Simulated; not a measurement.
# Structure of GeSe₂

GeSe₂ in the tetragonal space group P4₂/nmc; a = 3.726 Å and c = 12.415 Å. The picture shows the structure after relaxing cell and atoms with PBE.

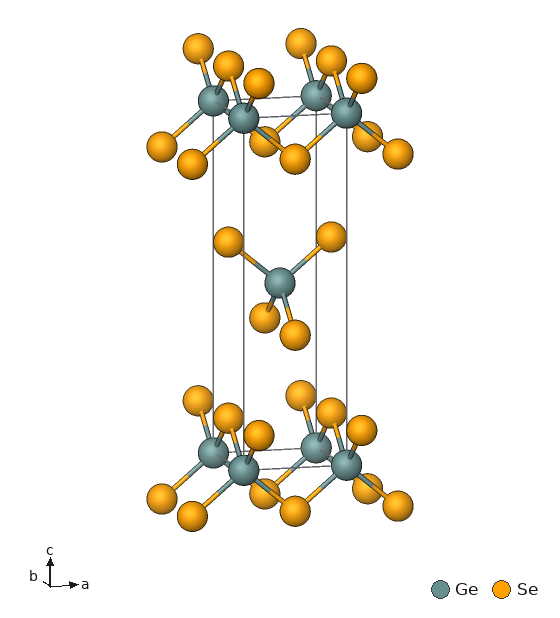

Thin lines mark the conventional cell. Atoms beyond the cell are drawn where they complete the neighbours of those inside.

Each Ge has four Se neighbours, 2.41 Å away, at the corners of a distorted tetrahedron. The GeSe₄ tetrahedra share corners with one another. Each Se is bound to two Ge. The bonds drawn link the atoms into layers; none run from one layer to the next.

With 2 formula units in a cell of 172.3 Å³ the density is 4.44 g/cm³. This arrangement was built for the calculation; it isn't taken from a measured crystal.

The run (cell relaxation, PBE, GeSe2, 6 atoms, k-mesh 10×10×4, cutoff 420 eV) took 41 s on 4 threads of Arm Neoverse V2, shared host.
